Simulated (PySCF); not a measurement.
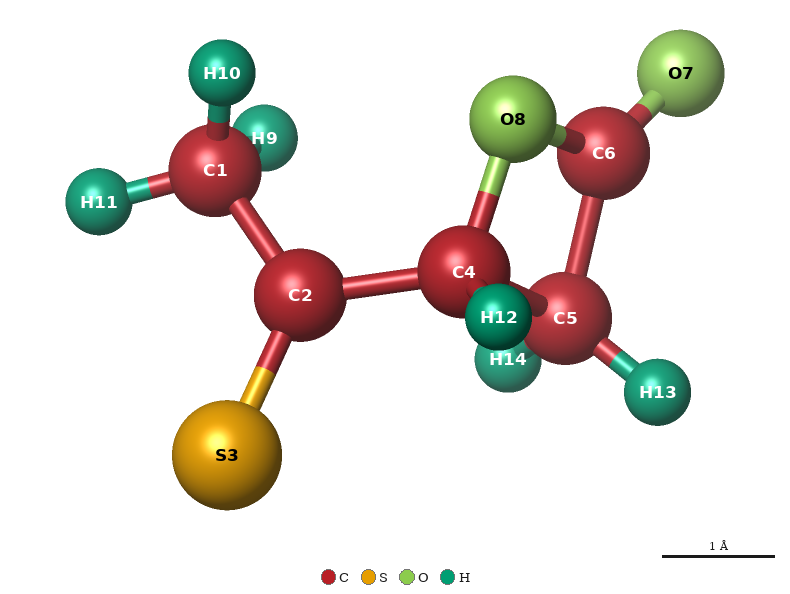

Computed geometry: GFN2-xTB optimisation. No frequency run is at hand to confirm it as a minimum.

### What is the geometry at O8?

O8 has 2 neighbours (C4 at 1.44, C6 at 1.36 Å); the arrangement is bent.

### What is the geometry at C2?

C2 has 3 neighbours (C1 at 1.48, S3 at 1.62, C4 at 1.50 Å); the arrangement is trigonal planar.

### How are the neighbours of atom 1 arranged?

C1 has 4 neighbours (C2 at 1.48, H9 at 1.09, H10 at 1.09, H11 at 1.09 Å); the arrangement is tetrahedral.

### What is the dihedral angle C1–C2–C4–O8?

12° in size, that is syn (eclipsed).

The B3LYP/pcJ-1 indirect spin-spin coupling run behind this (14 atoms in its input) needed 3.8 min on one thread of Intel Xeon at 2.5 GHz, with a peak memory of 1.2 GiB. The host was shared with other jobs.
